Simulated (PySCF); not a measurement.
**C₂H₈O₂Si: density, localisation and related maps**

```xyz
13

C    -1.0202    0.5055    1.2585
Si   -0.0025   -0.4165   -0.0518
C     0.7546    0.8048   -1.3003
O    -0.9949   -1.4755   -0.7871
O     1.1719   -1.3539    0.6143
H    -0.4508    1.3036    1.7256
H    -1.3499   -0.1695    2.0425
H    -1.9054    0.9508    0.8184
H     1.4115    0.2968   -2.0011
H    -0.0179    1.2995   -1.8792
H     1.3370    1.5792   -0.8097
H    -0.6612   -2.3395   -1.0138
H     1.8677   -0.9554    1.1274
```

Geometry: GFN2-xTB.

Computed with PySCF 2.14.0, mPW1PW91/pcSseg-1, SCF density, in a chloroform solvent model, non-relativistic.

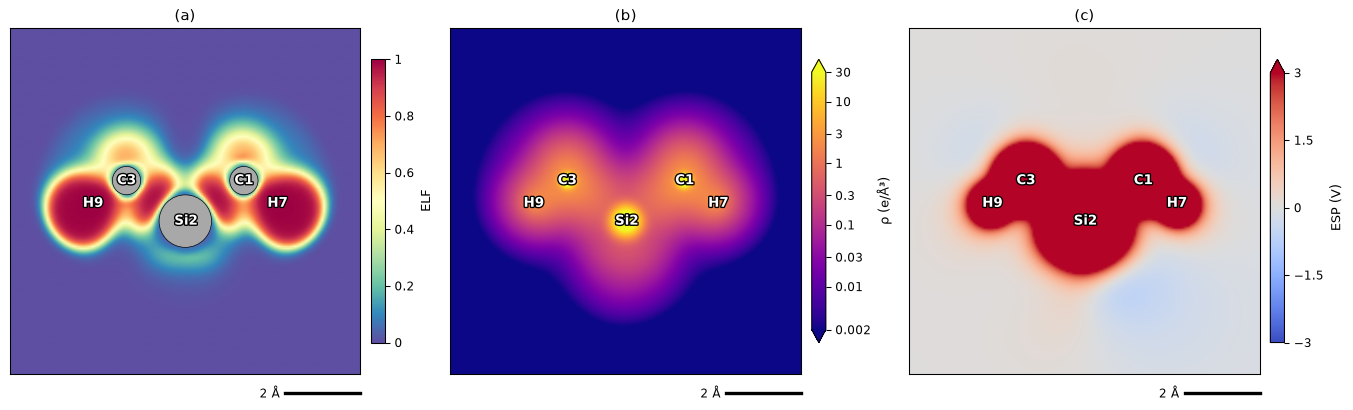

Figure 1. (a) electron localisation function; (b) electron density; (c) electrostatic potential on the plane of atoms C1, Si2 and C3. Grey discs cover the atomic cores in the ELF map.

> What do the fields say about this system?

- Atoms in the plane: C, Si and H.
- C–Si (1.90 Å): ρ at the midpoint is about 0.95 e/Å³; the ELF peaks at about 0.95 between the atoms; a shared electron pair.
- C–H (1.09 Å): the density is about 1.9 e/Å³ at the midpoint; the ELF climbs to about 1 towards the hydrogen, as it does in any bond to H; a covalent bond by its length.
- In this plane, outside the dense part of the molecule, the potential is most negative (−0.6 V) near O5, which lies off the plane.

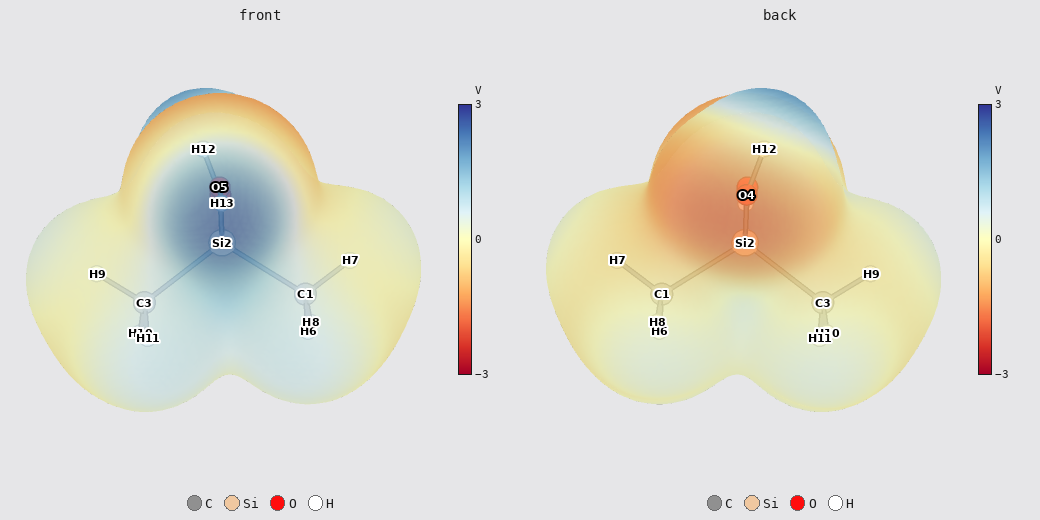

Figure 2. The molecular electrostatic potential painted on the density surface at 0.001 e/bohr³, seen from the front and from behind; the colour scale runs from red (negative) to blue (positive).

> Which sites attract a positive test charge, and which a negative one?

A positive charge is drawn to the negative regions and a negative charge to the positive ones. The most negative region (about −1.5 V) lies over O4, the most positive (about +2.2 V) over H13. O4 is a likely acceptor of a hydrogen bond.

> How polar is the molecule by this calculation?

Its dipole moment is 2.04 D.

The mPW1PW91/pcSseg-1 NMR shielding run behind this (13 atoms in its input) took 31 s of wall time on one thread of Intel Xeon Platinum 8175M, with a peak memory of 0.7 GiB. The host was shared with other jobs.
